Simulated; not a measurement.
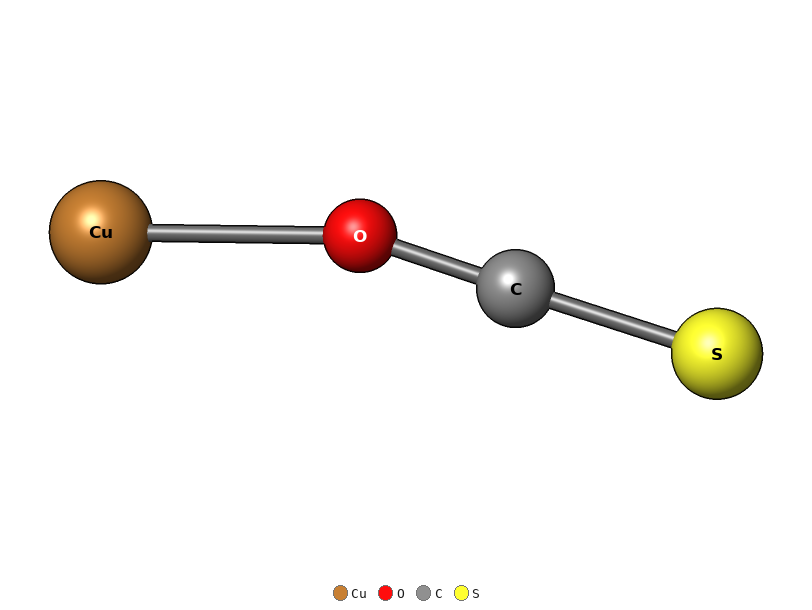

Charge +1, singlet. Sticks follow a distance rule. Harmonic vibrations computed with RKS PBE0-D4/def2-TZVP at a stationary point of the same level. Other spin states may lie lower.

Q: How many imaginary frequencies does it have?

A: A minimum: no imaginary frequency, and the lowest mode lies at 41 cm⁻¹.

Q: How many vibrational modes are there, and where do they lie?

A: 6 modes: 41, 252, 513, 519, 976, 2076 cm⁻¹.

Timing: the PBE0-D4/def2-TZVP vibrational analysis behind this (4 atoms in its input) took 15 s (wall time) on 4 threads of Intel Xeon 6975P-C. The host was shared, and the program was a development build.
